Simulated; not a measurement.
## Geometry relaxation of AlNH₅Cl

System: AlNH₅Cl.
Method: RKS PBE0-D4/def2-SVP.

It belongs to a series of runs on one base structure; here: end point B relaxed. Figures and captions count atoms from 1; the log counts them from 0 in places.

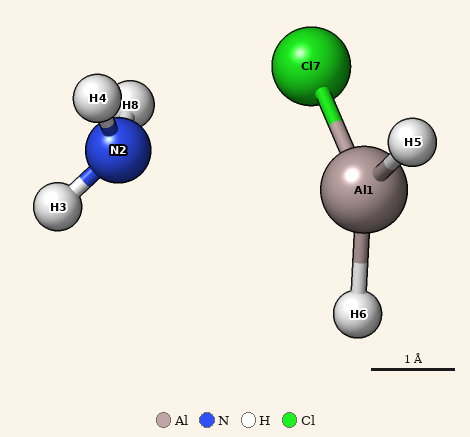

*The structure as given in the input (ball-and-stick view, seen at a tilt; atoms are numbered from 1 in the order of the input). Sticks mark near contacts.*

Bond lengths as drawn: Al–Cl 2.20 Å, Al–H 1.58 Å and H–N 1.01 to 1.04 Å.

### Input
```yaml
crystal:
  periodic: [false, false, false]
  atoms:
    - { symbol: Al, position_ang: [-0.065257, 0.498883, -0.529649] }
    - { symbol: "N", position_ang: [-0.028914, 0.102498, 2.532143] }
    - { symbol: H, position_ang: [-0.770755, -0.34136, 3.062471] }
    - { symbol: H, position_ang: [0.857457, -0.017427, 3.008428] }
    - { symbol: H, position_ang: [1.405043, -0.008541, -0.810239] }
    - { symbol: H, position_ang: [-1.42617, -0.227645, -0.863339] }
    - { symbol: Cl, position_ang: [-0.238435, 2.537685, 0.283733] }
    - { symbol: H, position_ang: [-0.219469, 1.115407, 2.430453] }
basis:
  gaussian: { orbitals: def2-SVP }
hamiltonian:
  xc: pbe0
  dispersion: d4
relax:
  f_tol: 0.03
  max_steps: 50
```

Command:
```bash
dft run input.yaml --threads 1 --pin off --max-ram 2048MiB --backend cpu --events-out ev --progress --plain --runs-dir out
```

### The program's output
```
The last accepted step is kept in [file] (removed where the run ends without a failure and the disk answers)
Engine: dft, x86_64-unknown-linux-gnu
Functional definition: PBE0
  parameter a = 0.25
  parameter kappa = 0.804
  parameter beta = 0.06672455060314922
  exchange = (1 - a)*pbe_x(kappa = kappa, mu = beta*pi^2/3) + a*exact_x
  correlation = pbe_c(beta = beta)
776 factors; integrals over basis functions are off by at most 5.1e-4 eV
mean field evaluation 1: about -20672.1457 eV, gradient 4.6e1 eV
mean field evaluation 2: about -20666.4681 eV, gradient 6.5e1 eV
mean field evaluation 4: about -20676.5072 eV, gradient 1.6e0 eV
mean field evaluation 8: about -20676.5270 eV, gradient 8.1e-2 eV
mean field -20676.52705335 eV, -759.8483541571 hartree, gradient 5.5e-5 eV, S^2 0.000000; 0 other end points of the search recorded, 0 dependent functions left out
the calculation of the forces begins
reference -20676.52708291 eV, -759.8483552433 hartree; 21, 21 occupied and 54, 54 virtual orbitals, 776 factors
relax step   1: F+E_penalty+E_count = -20676.62948799 eV  Δ(F+E_penalty+E_count) = +0.000e0 eV  max|allowed force component| = 1.291e0 eV/Å  Δτ_max = 0.0000 Å  (24 SCF iters, accepted)
these checks for a lower state are left out or cut short: starts, cluster_reference, orbital_swaps, neighbouring_geometries, increment
776 factors; integrals over basis functions are off by at most 5.0e-4 eV
mean field evaluation 16: about -20676.7043 eV, gradient 5.6e0 eV
mean field -20676.81946381 eV, -759.8591000434 hartree, gradient 2.1e-5 eV, S^2 0.000000; 0 other end points of the search recorded, 0 dependent functions left out
the calculation of the forces begins
reference -20676.81949259 eV, -759.8591011012 hartree; 21, 21 occupied and 54, 54 virtual orbitals, 776 factors
relax step   2: F+E_penalty+E_count = -20676.92590200 eV  Δ(F+E_penalty+E_count) = -2.964e-1 eV  max|allowed force component| = 9.291e-1 eV/Å  Δτ_max = 0.1944 Å  (27 SCF iters, accepted)
these checks for a lower state are left out or cut short: starts, cluster_reference, orbital_swaps, neighbouring_geometries, increment
776 factors; integrals over basis functions are off by at most 5.2e-4 eV
mean field -20677.09418254 eV, -759.8691957704 hartree, gradient 1.9e-5 eV, S^2 0.000000; 0 other end points of the search recorded, 0 dependent functions left out
the calculation of the forces begins
reference -20677.09421046 eV, -759.8691967965 hartree; 21, 21 occupied and 54, 54 virtual orbitals, 776 factors
relax step   3: F+E_penalty+E_count = -20677.20389956 eV  Δ(F+E_penalty+E_count) = -2.780e-1 eV  max|allowed force component| = 5.703e-1 eV/Å  Δτ_max = 0.1934 Å  (27 SCF iters, accepted)
these checks for a lower state are left out or cut short: starts, cluster_reference, orbital_swaps, neighbouring_geometries, increment
776 factors; integrals over basis functions are off by at most 5.5e-4 eV
mean field evaluation 32: about -20677.3760 eV, gradient 1.8e-1 eV
mean field -20677.37621195 eV, -759.8795601603 hartree, gradient 6.9e-6 eV, S^2 0.000000; 0 other end points of the search recorded, 0 dependent functions left out
the calculation of the forces begins
reference -20677.37623901 eV, -759.8795611546 hartree; 21, 21 occupied and 54, 54 virtual orbitals, 776 factors
relax step   4: F+E_penalty+E_count = -20677.48982446 eV  Δ(F+E_penalty+E_count) = -2.859e-1 eV  max|allowed force component| = 6.018e-1 eV/Å  Δτ_max = 0.1958 Å  (28 SCF iters, accepted)
these checks for a lower state are left out or cut short: starts, cluster_reference, orbital_swaps, neighbouring_geometries, increment
776 factors; integrals over basis functions are off by at most 5.4e-4 eV
mean field -20677.50204257 eV, -759.8841843500 hartree, gradient 1.1e-5 eV, S^2 0.000000; 0 other end points of the search recorded, 0 dependent functions left out
the calculation of the forces begins
reference -20677.50206938 eV, -759.8841853355 hartree; 21, 21 occupied and 54, 54 virtual orbitals, 776 factors
relax step   5: F+E_penalty+E_count = -20677.61485197 eV  Δ(F+E_penalty+E_count) = -1.250e-1 eV  max|allowed force component| = 5.586e-1 eV/Å  Δτ_max = 0.1779 Å  (27 SCF iters, accepted)
these checks for a lower state are left out or cut short: starts, cluster_reference, orbital_swaps, neighbouring_geometries, increment
776 factors; integrals over basis functions are off by at most 4.8e-4 eV
mean field -20677.54235461 eV, -759.8856657901 hartree, gradient 1.6e-5 eV, S^2 0.000000; 0 other end points of the search recorded, 0 dependent functions left out
the calculation of the forces begins
reference -20677.54238149 eV, -759.8856667782 hartree; 21, 21 occupied and 54, 54 virtual orbitals, 776 factors
relax step   6: F+E_penalty+E_count = -20677.65745522 eV  Δ(F+E_penalty+E_count) = -4.260e-2 eV  max|allowed force component| = 4.262e-1 eV/Å  Δτ_max = 0.1988 Å  (26 SCF iters, accepted)
these checks for a lower state are left out or cut short: starts, cluster_reference, orbital_swaps, neighbouring_geometries, increment
776 factors; integrals over basis functions are off by at most 4.8e-4 eV
mean field -20677.56502571 eV, -759.8864989379 hartree, gradient 7.2e-6 eV, S^2 0.000000; 0 other end points of the search recorded, 0 dependent functions left out
the calculation of the forces begins
reference -20677.56505241 eV, -759.8864999191 hartree; 21, 21 occupied and 54, 54 virtual orbitals, 776 factors
relax step   7: F+E_penalty+E_count = -20677.67922316 eV  Δ(F+E_penalty+E_count) = -2.177e-2 eV  max|allowed force component| = 2.987e-1 eV/Å  Δτ_max = 0.0921 Å  (27 SCF iters, accepted)
these checks for a lower state are left out or cut short: starts, cluster_reference, orbital_swaps, neighbouring_geometries, increment
776 factors; integrals over basis functions are off by at most 4.8e-4 eV
mean field evaluation 64: about -20677.5737 eV, gradient 8.1e-6 eV
mean field -20677.57366364 eV, -759.8868163761 hartree, gradient 8.1e-6 eV, S^2 0.000000; 0 other end points of the search recorded, 0 dependent functions left out
the calculation of the forces begins
reference -20677.57369030 eV, -759.8868173556 hartree; 21, 21 occupied and 54, 54 virtual orbitals, 776 factors
relax step   8: F+E_penalty+E_count = -20677.68814478 eV  Δ(F+E_penalty+E_count) = -8.922e-3 eV  max|allowed force component| = 1.022e-1 eV/Å  Δτ_max = 0.0554 Å  (26 SCF iters, accepted)
these checks for a lower state are left out or cut short: starts, cluster_reference, orbital_swaps, neighbouring_geometries, increment
776 factors; integrals over basis functions are off by at most 4.9e-4 eV
mean field -20677.57475240 eV, -759.8868563873 hartree, gradient 1.1e-5 eV, S^2 0.000000; 0 other end points of the search recorded, 0 dependent functions left out
the calculation of the forces begins
reference -20677.57477907 eV, -759.8868573671 hartree; 21, 21 occupied and 54, 54 virtual orbitals, 776 factors
relax step   9: F+E_penalty+E_count = -20677.68910335 eV  Δ(F+E_penalty+E_count) = -9.586e-4 eV  max|allowed force component| = 3.805e-2 eV/Å  Δτ_max = 0.0096 Å  (21 SCF iters, accepted)
these checks for a lower state are left out or cut short: starts, cluster_reference, orbital_swaps, neighbouring_geometries, increment
776 factors; integrals over basis functions are off by at most 4.9e-4 eV
mean field -20677.57481008 eV, -759.8868585070 hartree, gradient 8.0e-5 eV, S^2 0.000000; 0 other end points of the search recorded, 0 dependent functions left out
the calculation of the forces begins
reference -20677.57483674 eV, -759.8868594867 hartree; 21, 21 occupied and 54, 54 virtual orbitals, 776 factors
relax step  10: F+E_penalty+E_count = -20677.68915402 eV  Δ(F+E_penalty+E_count) = -5.067e-5 eV  max|allowed force component| = 4.765e-3 eV/Å  Δτ_max = 0.0039 Å  (19 SCF iters, accepted)
```

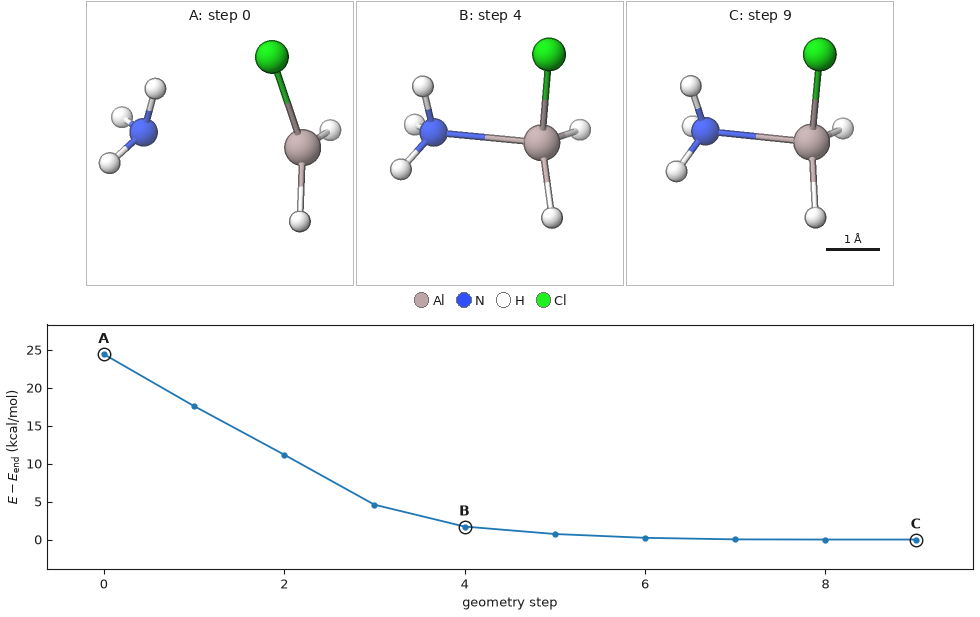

*Frames of the relaxation (ball-and-stick view, seen at a tilt) above the curves, on which the letters mark them (the first geometry is step 0 here and step 1 in the log).*

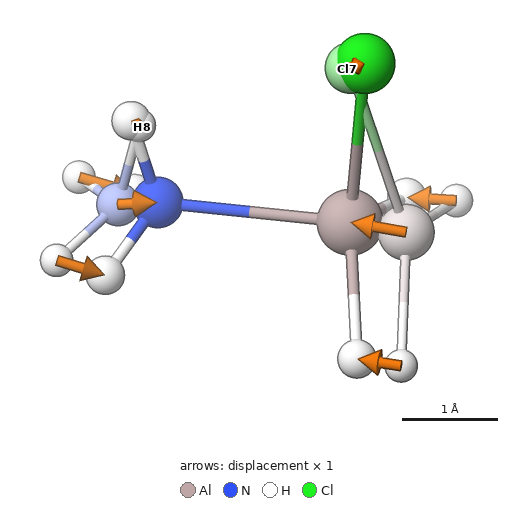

*Start (faint) and end (solid) with the displacements as orange arrows, at true length (ball-and-stick view, seen at a tilt). The two geometries are laid on each other by the best rigid fit.*

The energy falls by 24.4 kcal/mol in 9 geometry steps. Largest force component: 1.3 eV/Å at the start, 0.0048 eV/Å at the end. The atom that moves furthest after the best rigid fit is H3 (0.61 Å). By element the largest moves are H 0.61 Å, Al 0.60 Å, N 0.43 Å, Cl 0.18 Å. Among the contacts that change: Al1–N2 3.088 → 2.063 Å, Al1–Cl7 2.202 → 2.162 Å, Al1–H5 1.581 → 1.594 Å, N2–H8 1.036 → 1.023 Å. New bonds form: Al1–N2 (3.09 → 2.06 Å). Among the angles that change: H5–Al1–H6 128.1° → 121.5°, H3–N2–H4 110.0° → 108.0°. (Atoms are counted from 1 in the order of the input.)

```
776 factors; integrals over basis functions are off by at most 4.9e-4 eV
mean field -20677.57481008 eV, -759.8868585070 hartree, gradient 8.0e-5 eV, S^2 0.000000; 1 other end points of the search recorded, 0 dependent functions left out
the calculation of the forces begins
reference -20677.57483674 eV, -759.8868594867 hartree; 21, 21 occupied and 54, 54 virtual orbitals, 776 factors
Total energy: -20677.68918068 eV, -759.8910615489 hartree
Atom 0 at    -0.058355     0.491886     0.073319 Å, force    -0.000272     0.000379     0.000897 eV/Å
Atom 1 at    -0.044812     0.225083     2.118590 Å, force     0.000091    -0.001403     0.004765 eV/Å
Atom 2 at    -0.764770    -0.417583     2.452096 Å, force     0.002703     0.002280    -0.001372 eV/Å
Atom 3 at     0.856022    -0.098002     2.474656 Å, force    -0.003158     0.001239    -0.001362 eV/Å
Atom 4 at     1.383630    -0.049703    -0.336941 Å, force     0.000561     0.000001    -0.000261 eV/Å
Atom 5 at    -1.388053    -0.282196    -0.343808 Å, force    -0.000396     0.000087    -0.000028 eV/Å
Atom 6 at    -0.240825     2.645141     0.149022 Å, force     0.000095    -0.000232     0.000328 eV/Å
Atom 7 at    -0.229336     1.144873     2.527068 Å, force     0.000377    -0.002351    -0.002967 eV/Å
Dipole moment:     0.040773    -0.516369     1.149989 e Å
```

### Trajectory as extended XYZ (Å, eV, eV/Å), 10 frames, from step=1 to step=10
```
8
Properties=species:S:1:pos:R:3:forces:R:3 step=1 energy=-20676.62949
Al   -0.0653    0.4989   -0.5296   -0.0012   0.5676   1.2908
N    -0.0289    0.1025    2.5321   -0.1486   0.7188  -1.1633
H    -0.7708   -0.3414    3.0625   -0.0338   0.0345   0.1032
H     0.8575   -0.0174    3.0084    0.0713  -0.0208   0.1233
H     1.4050   -0.0085   -0.8102   -0.0452   0.0262  -0.1045
H    -1.4262   -0.2276   -0.8633    0.0150   0.0145  -0.0886
Cl   -0.2384    2.5377    0.2837    0.0493  -0.6522  -0.4631
H    -0.2195    1.1154    2.4305    0.0931  -0.6887   0.3021
8
Properties=species:S:1:pos:R:3:forces:R:3 step=2 energy=-20676.92590
Al   -0.0606    0.4637   -0.3385    0.0080   0.1082   0.8013
N    -0.0341    0.1269    2.4300   -0.0669   0.4319  -0.9291
H    -0.7637   -0.3351    2.9681   -0.0460  -0.0517  -0.0558
H     0.8484   -0.0190    2.9155    0.0603  -0.0583  -0.0508
H     1.3919   -0.0109   -0.7764   -0.0772  -0.0021   0.1274
H    -1.4074   -0.2286   -0.8215    0.0723  -0.0042   0.1451
Cl   -0.2386    2.5250    0.2964    0.0131  -0.1411  -0.1676
H    -0.2223    1.1375    2.4405    0.0364  -0.2827   0.1296
8
Properties=species:S:1:pos:R:3:forces:R:3 step=3 energy=-20677.20390
Al   -0.0577    0.4364   -0.1471    0.0345  -0.2926   0.3699
N    -0.0372    0.1467    2.3172   -0.0566   0.5084  -0.5703
H    -0.7565   -0.3347    2.8605   -0.0536  -0.1147  -0.2606
H     0.8403   -0.0230    2.8148    0.0424  -0.0794  -0.2605
H     1.3782   -0.0155   -0.7143   -0.1816   0.0015   0.3589
H    -1.3901   -0.2324   -0.7525    0.1784   0.0145   0.3801
Cl   -0.2386    2.5277    0.3033   -0.0160   0.2335   0.0085
H    -0.2248    1.1544    2.4321    0.0525  -0.2712  -0.0260
8
Properties=species:S:1:pos:R:3:forces:R:3 step=4 energy=-20677.48982
Al   -0.0557    0.4181    0.0478    0.0309  -0.2797  -0.4164
N    -0.0410    0.1764    2.1742   -0.0805   0.5629   0.6018
H    -0.7510   -0.3455    2.7033   -0.0181  -0.0812  -0.4635
H     0.8352   -0.0342    2.6701   -0.0054  -0.0499  -0.4466
H     1.3639   -0.0305   -0.5883   -0.1906   0.0034   0.4590
H    -1.3719   -0.2485   -0.6203    0.1868   0.0196   0.4803
Cl   -0.2390    2.5500    0.3168   -0.0212   0.3093   0.0376
H    -0.2271    1.1737    2.4104    0.0981  -0.4844  -0.2522
8
Properties=species:S:1:pos:R:3:forces:R:3 step=5 energy=-20677.61485
Al   -0.0603    0.4757    0.0697    0.0080  -0.0847  -0.3263
N    -0.0439    0.1837    2.1495   -0.0810   0.5586   0.5179
H    -0.7522   -0.4041    2.6044   -0.0023   0.0432  -0.3629
H     0.8439   -0.0873    2.5874   -0.0110   0.0272  -0.3177
H     1.3681   -0.0354   -0.4611   -0.0976   0.0395   0.2670
H    -1.3751   -0.2644   -0.4861    0.0927   0.0595   0.2812
Cl   -0.2406    2.6421    0.1646    0.0116  -0.1963   0.1506
H    -0.2265    1.1493    2.4856    0.0796  -0.4470  -0.2099
8
Properties=species:S:1:pos:R:3:forces:R:3 step=6 energy=-20677.65746
Al   -0.0640    0.4598    0.0457    0.0751   0.4262   0.4081
N    -0.0367    0.2625    2.1244   -0.0519  -0.4024  -0.3273
H    -0.7654   -0.3931    2.4063   -0.0151   0.0038   0.1901
H     0.8572   -0.0894    2.4647    0.0439  -0.0150   0.0668
H     1.3869   -0.0665   -0.3309    0.0269  -0.0560  -0.0673
H    -1.3960   -0.2953   -0.3715   -0.0362  -0.0760  -0.0040
Cl   -0.2519    2.6169    0.2106   -0.0060   0.0204  -0.1888
H    -0.2167    1.1646    2.5647   -0.0366   0.0991  -0.0776
8
Properties=species:S:1:pos:R:3:forces:R:3 step=7 energy=-20677.67922
Al   -0.0619    0.4873    0.0632    0.0343   0.2987   0.1970
N    -0.0406    0.2475    2.1260   -0.0311  -0.1697  -0.1646
H    -0.7662   -0.4140    2.4059    0.0155   0.0194   0.1102
H     0.8572   -0.1069    2.4580   -0.0013  -0.0020   0.0338
H     1.3849   -0.0532   -0.3181    0.0215  -0.0375  -0.0377
H    -1.3915   -0.2872   -0.3381   -0.0254  -0.0461  -0.0062
Cl   -0.2479    2.6473    0.1238    0.0045  -0.0905  -0.0472
H    -0.2205    1.1386    2.5933   -0.0180   0.0276  -0.0852
8
Properties=species:S:1:pos:R:3:forces:R:3 step=8 energy=-20677.68815
Al   -0.0580    0.4953    0.0760   -0.0018  -0.0150  -0.0497
N    -0.0459    0.2298    2.1112    0.0105  -0.0723   0.1022
H    -0.7646   -0.4150    2.4422   -0.0205  -0.0197  -0.0105
H     0.8529   -0.0999    2.4648    0.0345  -0.0130  -0.0028
H     1.3841   -0.0518   -0.3289   -0.0028   0.0086  -0.0074
H    -1.3860   -0.2856   -0.3344   -0.0033   0.0053  -0.0139
Cl   -0.2423    2.6465    0.1447   -0.0002   0.0243  -0.0099
H    -0.2268    1.1400    2.5382   -0.0166   0.0817  -0.0081
8
Properties=species:S:1:pos:R:3:forces:R:3 step=9 energy=-20677.68910
Al   -0.0585    0.4924    0.0740    0.0023   0.0017  -0.0108
N    -0.0449    0.2264    2.1178   -0.0001  -0.0027   0.0381
H    -0.7648   -0.4172    2.4502    0.0062   0.0070  -0.0046
H     0.8558   -0.0986    2.4733   -0.0092   0.0050  -0.0064
H     1.3833   -0.0505   -0.3365   -0.0014   0.0025   0.0017
H    -1.3873   -0.2832   -0.3436   -0.0011   0.0018   0.0016
Cl   -0.2412    2.6455    0.1479   -0.0001   0.0010  -0.0011
H    -0.2289    1.1447    2.5310    0.0033  -0.0162  -0.0184
8
Properties=species:S:1:pos:R:3:forces:R:3 step=10 energy=-20677.68915
Al   -0.0584    0.4919    0.0733   -0.0003   0.0004   0.0009
N    -0.0448    0.2251    2.1186    0.0001  -0.0014   0.0048
H    -0.7648   -0.4176    2.4521    0.0027   0.0023  -0.0014
H     0.8560   -0.0980    2.4747   -0.0032   0.0012  -0.0014
H     1.3836   -0.0497   -0.3369    0.0006   0.0000  -0.0003
H    -1.3881   -0.2822   -0.3438   -0.0004   0.0001   0.0000
Cl   -0.2408    2.6451    0.1490    0.0001  -0.0002   0.0003
H    -0.2293    1.1449    2.5271    0.0004  -0.0024  -0.0030
```

### Summary

```json
{"quantity": "outcome", "value": "converged"}
{"quantity": "total energy", "value": "−20677.6892 eV"}
{"quantity": "mean-field energy", "value": "−20677.5748 eV"}
{"quantity": "largest force (length of the vector) at the end", "value": "0.005 eV/Å"}
{"quantity": "hardware", "value": "1 thread of Intel Xeon (Sapphire Rapids), 32 GiB of memory available, shared host"}
{"quantity": "wall time", "value": "20 s"}
{"quantity": "peak memory", "value": "0.18 GiB"}
```
